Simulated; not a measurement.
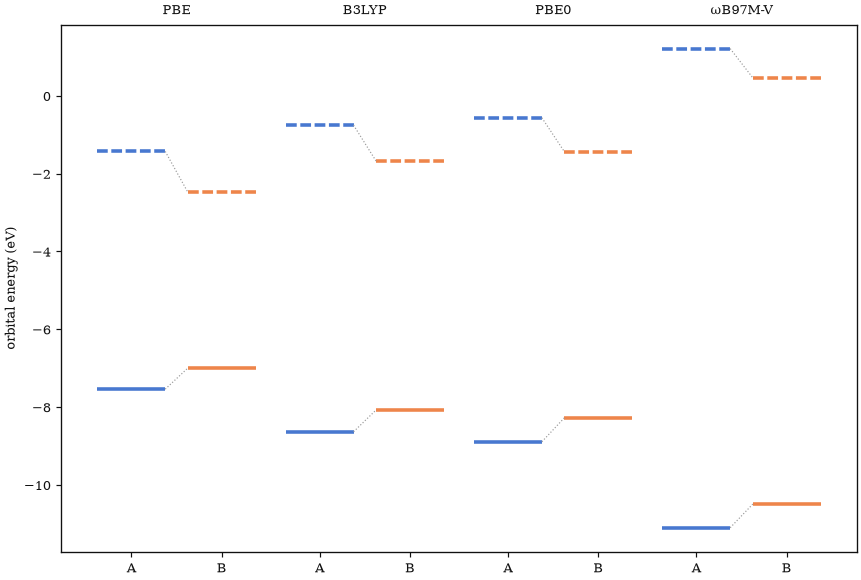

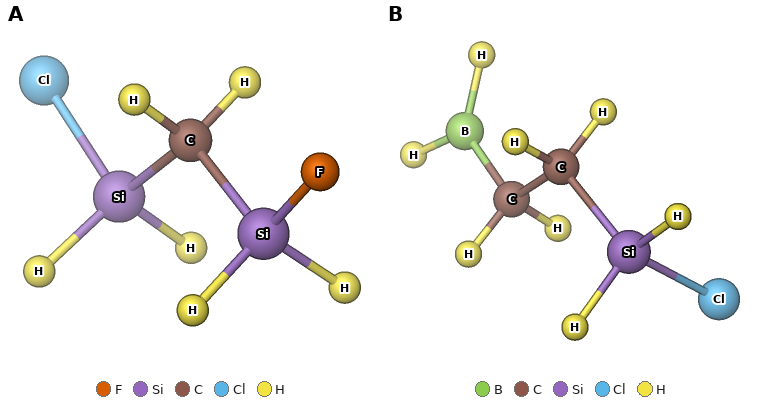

One change: A, CH₆ClFSi₂ (SMILES F[SiH2]C[SiH2]Cl), becomes B, C₂H₈BClSi (SMILES BCC[SiH2]Cl). SiH₂F (bound through Si) on C is replaced by CH₄B (bound through C). HOMO (solid) and LUMO (dashed) computed in def2-TZVPP at PBE0-D4/def2-TZVP geometries, both minima by their frequencies, gas phase. Empty levels above zero depend strongly on the basis.

Q: What does the change do to HOMO and LUMO?

A: PBE: the HOMO rises by 0.54 eV, the LUMO falls by 1.05 eV, and the separation goes from 6.11 to 4.52 eV. B3LYP: the HOMO rises by 0.56 eV, the LUMO falls by 0.93 eV, and the separation goes from 7.88 to 6.39 eV. PBE0: the HOMO rises by 0.62 eV, the LUMO falls by 0.88 eV, and the separation goes from 8.33 to 6.83 eV. ωB97M-V: the HOMO rises by 0.61 eV, the LUMO falls by 0.75 eV, and the separation goes from 12.32 to 10.96 eV.

Q: Do the functionals agree on the effect?

A: They agree on the direction for both levels; the HOMO shift lies between 0.54 and 0.62 eV and the LUMO shift between −1.05 and −0.75 eV, while the separations themselves differ by up to 6.4 eV between functionals.

Known limits of this run: one conformer of each flexible molecule.
